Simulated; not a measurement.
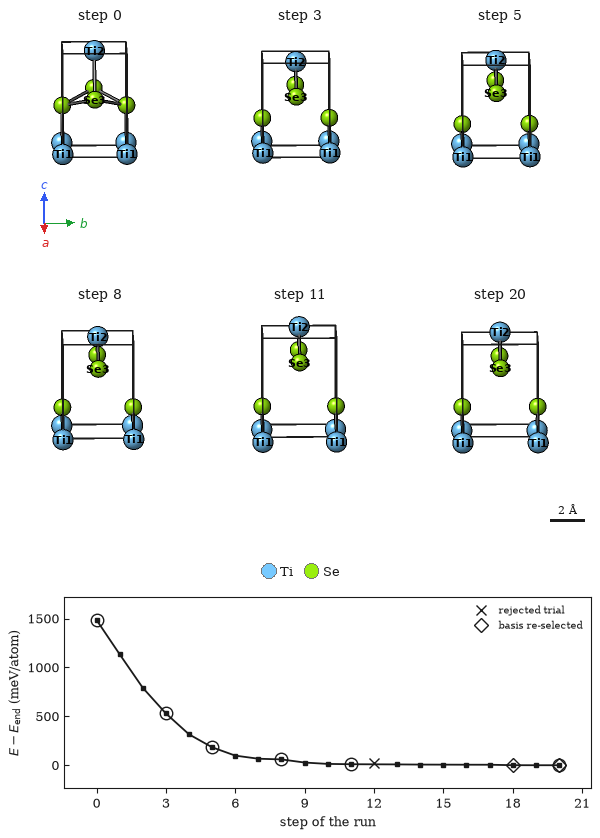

Frames of a relaxation of a crystal of TiSe (a generated structure, set up in Pmmn) (coarse preliminary run), marked on the history of the run. A ball-and-stick model of the cell of the calculation, seen from a free direction.

Theory: DFT PBE, scalar-relativistic, plane waves, PAW. Settings: plane-wave cutoff 420 eV; k-point mesh 6 × 4 × 4; occupations gaussian; smearing width 0.1 eV; collinear spin; cell and atoms relaxed; force threshold 0.04 eV/Å; at most 70 steps.

> Describe the path.

The largest moves relative to the cell, 1.05 Å, are those of Se atoms. By element the largest moves are Se 1.05 Å, Ti 0.53 Å. The drawn cell changes as follows: a 3.442 → 3.607 Å (+4.8 %), b 3.840 → 4.511 Å (+17.5 %), c 6.336 → 5.643 Å (−10.9 %); the volume changes by +9.6 %. Some distances before and after: Se–Se 2.673 → 3.977 Å, Se–Ti 3.557 → 2.501 Å, Se–Ti 3.150 → 2.567 Å, Ti–Ti 2.603 → 2.982 Å. Among the angles between lasting bonds that change: Se–Ti–Se 66.2° → 89.3°, Ti–Se–Ti 66.2° → 89.3°, Ti–Ti–Se 118.4° → 104.3°. The space group stays Pmmn (No. 59). Over 17 accepted moves (20 points after the start) the energy falls by 1486 meV per atom. The largest force component goes from 1.5 to 0.00037 eV/Å. The pressure goes from 1.15 to −0.09 GPa. The line search rejected the trial step at point 12 of the run. The SCF was repeated twice at an unchanged geometry on a basis and grid sized afresh for the cell, which shifted the energy by 4.6 meV per atom at most. The program noted that the starting moments weren't kept. The run may lie on a higher electronic state than the lowest, so the end point isn't shown to be the ground-state structure. Cost: 8.2 min on 1 thread of Arm Neoverse V1 (shared host), peak memory 0.48 GiB. From step 0 to 3: Se atoms move most (0.51 Å), volume −3.7 %, energy −956 meV per atom. From step 3 to 5: Se atoms move most (0.32 Å), volume +6.4 %, energy −346 meV per atom. From step 5 to 8: Se atoms move most (0.24 Å), volume +15.7 %, energy −124 meV per atom. From step 8 to 11: Ti atoms move most (0.24 Å), volume −1.4 %, energy −49.1 meV per atom. From step 11 to 20: Ti atoms move most (0.08 Å), volume −6.3 %, energy −10.3 meV per atom.

Limits of the set-up: the k-point mesh is coarse for a cell with partly filled bands; layers or molecules are held without a dispersion correction, so their spacing is unreliable.
